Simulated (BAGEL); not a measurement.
# triplet GaHSCl2 at 3 levels

Wanted: a comparison of 3 runs (UHF/3-21G, ROHF/6-31G*, UHF/6-31G*) of triplet GaHSCl2. 

The results are computed with BAGEL 1.2.2.

17 further runs of the same task are left out: 1 that didn't finish, 16 set aside as unsound or not needed.

## (1) The system as given

GaHSCl2: 5 atoms, total charge 0, spin state triplet. SMILES of the parent species: `[SH][Ga]([Cl])[Cl]`. Geometry: relaxed at PBE0-D4/def2-TZVP. That shape belongs to the parent species and isn't relaxed for this state.

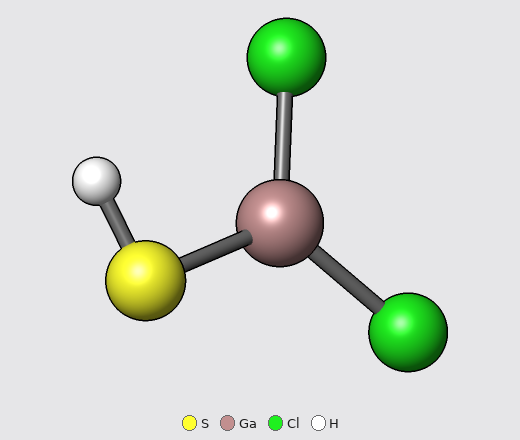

Viewed from a chosen angle; sulfur yellow, gallium pink, chlorine green, hydrogen white.

## (2) The energy at UHF/3-21G (density fitting with qzvpp-jkfit) (run 1)

input.json reads:

```json
{ "bagel" : [

{
  "title" : "molecule",
  "basis" : "3-21g",
  "df_basis" : "qzvpp-jkfit",
  "angstrom" : true,
  "geometry" : [
    { "atom" : "S", "xyz" : [       0.072700,       1.687100,       0.391900 ] },
    { "atom" : "Ga", "xyz" : [       0.276600,      -0.453100,       0.065500 ] },
    { "atom" : "Cl", "xyz" : [       1.930400,      -1.504800,       0.876600 ] },
    { "atom" : "Cl", "xyz" : [      -1.158100,      -1.543300,      -1.063000 ] },
    { "atom" : "H", "xyz" : [      -1.071600,       1.740400,      -0.312400 ] }
  ]
},

{
  "title" : "uhf",
  "nopen" : 2
},

{
  "title" : "print",
  "file" : "orbitals.molden",
  "orbitals" : true
}

]}
```

Run with:

```
BAGEL_NUM_THREADS=1 BAGEL input.json > input.out
```

Standard output:

```text
* using 1 threads per process

  ===============================================================
  ===============================================================

  *** Geometry ***

  { "atom" : "S", "xyz" : [      0.137383,      3.188157,      0.740584 ] },
  { "atom" : "Ga", "xyz" : [      0.522698,     -0.856235,      0.123777 ] },
  { "atom" : "Cl", "xyz" : [      3.647927,     -2.843660,      1.656534 ] },
  { "atom" : "Cl", "xyz" : [     -2.188492,     -2.916414,     -2.008779 ] },
  { "atom" : "H", "xyz" : [     -2.025031,      3.288879,     -0.590350 ] },

  Number of auxiliary basis functions:      668

  Since a DF basis is specified, we compute 2- and 3-index integrals:
    o Being stored without compression. Storage requirement is 0.021 GB

  Number of basis functions:       63
  Number of electrons      :       82

    * METHOD: MOLECULE                             0.28

  *** Open-shell HF ***

  === Nuclear Repulsion ===
   519.5328036978

      * DIIS with orbital gradients will be used.

  === UHF iteration (3-21g) ===
      0      -3224.43619051          0.01847931           0.19
      1      -3224.52816621          0.00740475           0.18
      2      -3224.54090558          0.00270685           0.20
      3      -3224.54330946          0.00048446           0.20
      4      -3224.54377662          0.00014204           0.19
      5      -3224.54385109          0.00004412           0.18
      6      -3224.54386151          0.00001680           0.20
      7      -3224.54386405          0.00000776           0.21
      8      -3224.54386491          0.00000290           0.19
      9      -3224.54386506          0.00000134           0.19
     10      -3224.54386509          0.00000083           0.19
     11      -3224.54386510          0.00000058           0.20
     12      -3224.54386510          0.00000052           0.21
     13      -3224.54386510          0.00000052           0.19
     14      -3224.54386510          0.00000052           0.21
     15      -3224.54386510          0.00000052           0.20
     16      -3224.54386510          0.00000052           0.20
     17      -3224.54386510          0.00000052           0.22
     18      -3224.54386510          0.00000049           0.22
     19      -3224.54386510          0.00000039           0.19
     20      -3224.54386509          0.00000024           0.19
     21      -3224.54386509          0.00000014           0.21
     22      -3224.54386509          0.00000008           0.21
     23      -3224.54386509          0.00000004           0.21
     24      -3224.54386509          0.00000002           0.22
     25      -3224.54386509          0.00000001           0.24
    * SCF iteration converged.

    * S^2 (UHF) is 2.0106

    * Permanent dipole moment:
           (    0.620826,    -2.629457,    -0.171356) a.u.

    * METHOD: UHF                                  5.44

    * METHOD: PRINT                                0.00

  ===============================================================
```

It took 6.3 s on 1 thread of Intel Xeon 6975P-C (Granite Rapids), shared host; peak memory 0.14 GiB.

## (3) The energy at ROHF/6-31G(d) (density fitting with qzvpp-jkfit, spherical functions) (run 2)

job.json reads:

```json
{ "bagel": [

{
  "title": "molecule",
  "basis": "6-31gs.json",
  "df_basis": "qzvpp-jkfit",
  "angstrom": "true",
  "geometry": [
    { "atom": "S", "xyz": [    0.072700,    1.687100,    0.391900 ] },
    { "atom": "Ga", "xyz": [    0.276600,   -0.453100,    0.065500 ] },
    { "atom": "Cl", "xyz": [    1.930400,   -1.504800,    0.876600 ] },
    { "atom": "Cl", "xyz": [   -1.158100,   -1.543300,   -1.063000 ] },
    { "atom": "H", "xyz": [   -1.071600,    1.740400,   -0.312400 ] }
  ]
},
{ "title": "rohf", "nopen": 2 },
{ "title": "print", "file": "orbitals.molden", "orbitals": "true" }

]}
```

The basis set 6-31G* is read from a file made from the Basis Set Exchange's data (not shown).

Run with:

```
BAGEL_NUM_THREADS=1 BAGEL job.json > job.out
```

Standard output:

```text
* using 1 threads per process

  ===============================================================
  ===============================================================

  *** Geometry ***

  { "atom" : "S", "xyz" : [      0.137383,      3.188157,      0.740584 ] },
  { "atom" : "Ga", "xyz" : [      0.522698,     -0.856235,      0.123777 ] },
  { "atom" : "Cl", "xyz" : [      3.647927,     -2.843660,      1.656534 ] },
  { "atom" : "Cl", "xyz" : [     -2.188492,     -2.916414,     -2.008779 ] },
  { "atom" : "H", "xyz" : [     -2.025031,      3.288879,     -0.590350 ] },

  Number of auxiliary basis functions:      668

  Since a DF basis is specified, we compute 2- and 3-index integrals:
    o Being stored without compression. Storage requirement is 0.041 GB

  Number of basis functions:       88
  Number of electrons      :       82

    * METHOD: MOLECULE                             0.40

  *** Open-shell HF ***

  === Nuclear Repulsion ===
   519.5328036978

      * DIIS with orbital gradients will be used.

  === ROHF iteration (6-31gs.json) ===
      0      -3239.84276699          0.01917832           0.30
      1      -3239.94897079          0.01070670           0.28
      2      -3239.96972345          0.00718740           0.29
      3      -3239.97753137          0.00085019           0.29
      4      -3239.97804247          0.00037542           0.32
      5      -3239.97828741          0.00011634           0.28
      6      -3239.97833436          0.00005146           0.30
      7      -3239.97834564          0.00002475           0.30
      8      -3239.97834784          0.00000828           0.29
      9      -3239.97834807          0.00000431           0.34
[... 24 lines of this table left out ...]
     34      -3239.97834784          0.00000003           0.29
     35      -3239.97834784          0.00000002           0.30
     36      -3239.97834784          0.00000002           0.30
     37      -3239.97834784          0.00000001           0.30
    * SCF iteration converged.

    * S^2 (ROHF) is 2.0000

    * Permanent dipole moment:
           (    0.478863,    -2.427756,    -0.216072) a.u.

    * METHOD: ROHF                                11.97

    * METHOD: PRINT                                0.01

  ===============================================================
```

Run time: 13 s. Hardware: 1 thread of Intel Xeon 6975P-C (Granite Rapids), shared host; peak memory 0.19 GiB.

## (4) A single-point energy at UHF/6-31G(d) (density fitting with qzvpp-jkfit, spherical functions) (run 3)

hf.json reads:

```json
{ "bagel": [

{
  "title": "molecule",
  "basis": "6-31gs.json",
  "df_basis": "qzvpp-jkfit",
  "angstrom": true,
  "geometry": [
    { "atom": "S", "xyz": [       0.072700,       1.687100,       0.391900 ] },
    { "atom": "Ga", "xyz": [       0.276600,      -0.453100,       0.065500 ] },
    { "atom": "Cl", "xyz": [       1.930400,      -1.504800,       0.876600 ] },
    { "atom": "Cl", "xyz": [      -1.158100,      -1.543300,      -1.063000 ] },
    { "atom": "H", "xyz": [      -1.071600,       1.740400,      -0.312400 ] }
  ]
},

{
  "title": "uhf",
  "nopen": 2
},

{
  "title": "print",
  "file": "orbitals.molden",
  "orbitals": true
}

]}
```

The basis set 6-31G* is read from a file made from the Basis Set Exchange's data (not shown).

Run with:

```
BAGEL_NUM_THREADS=1 BAGEL hf.json > hf.out
```

Standard output:

```text
* using 1 threads per process

  ===============================================================
  ===============================================================

  *** Geometry ***

  { "atom" : "S", "xyz" : [      0.137383,      3.188157,      0.740584 ] },
  { "atom" : "Ga", "xyz" : [      0.522698,     -0.856235,      0.123777 ] },
  { "atom" : "Cl", "xyz" : [      3.647927,     -2.843660,      1.656534 ] },
  { "atom" : "Cl", "xyz" : [     -2.188492,     -2.916414,     -2.008779 ] },
  { "atom" : "H", "xyz" : [     -2.025031,      3.288879,     -0.590350 ] },

  Number of auxiliary basis functions:      668

  Since a DF basis is specified, we compute 2- and 3-index integrals:
    o Being stored without compression. Storage requirement is 0.041 GB

  Number of basis functions:       88
  Number of electrons      :       82

    * METHOD: MOLECULE                             0.40

  *** Open-shell HF ***

  === Nuclear Repulsion ===
   519.5328036978

      * DIIS with orbital gradients will be used.

  === UHF iteration (6-31gs.json) ===
      0      -3239.84276699          0.01917832           0.36
      1      -3239.95461130          0.01063845           0.29
      2      -3239.97595731          0.00710931           0.28
      3      -3239.98360760          0.00084602           0.28
      4      -3239.98422688          0.00036928           0.32
      5      -3239.98452652          0.00011500           0.28
      6      -3239.98457957          0.00005025           0.28
      7      -3239.98459372          0.00002570           0.29
      8      -3239.98459741          0.00001204           0.29
      9      -3239.98459852          0.00000713           0.31
[... 17 lines of this table left out ...]
     27      -3239.98459939          0.00000004           0.28
     28      -3239.98459939          0.00000003           0.29
     29      -3239.98459939          0.00000001           0.30
     30      -3239.98459939          0.00000001           0.27
    * SCF iteration converged.

    * S^2 (UHF) is 2.0183

    * Permanent dipole moment:
           (    0.483986,    -2.434771,    -0.214295) a.u.

    * METHOD: UHF                                  9.45

    * METHOD: PRINT                                0.01

  ===============================================================
```

It took 10 s on 1 thread of Intel Xeon 6975P-C (Granite Rapids), shared host; peak memory 0.19 GiB.

## (5) The series

| run | level | energy (Eh) | dipole moment (D) | ⟨S²⟩ | wall time |
| --- | --- | --- | --- | --- | --- |
| 1 | UHF/3-21G (density fitting with qzvpp-jkfit) | -3224.543865 | 6.88 | 2.011 | 6.3 s |
| 2 | ROHF/6-31G* (density fitting with qzvpp-jkfit, spherical functions) | -3239.978348 | 6.31 | 2.000 | 13 s |
| 3 | UHF/6-31G* (density fitting with qzvpp-jkfit, spherical functions) | -3239.984599 | 6.33 | 2.018 | 10 s |

## (6) Outcome

| quantity | value |
| --- | --- |
| run 3: total energy | -3239.98460 Eh |
| run 3: dipole moment | 6.33 D |
| run 3: ⟨S²⟩ | 2.018 |

**Reading.** The dipole moment (its size) runs from 6.31 D (ROHF/6-31G*) to 6.88 D (UHF/3-21G). The two ends differ in method and basis. All runs together took 29 s, the longest 13 s.
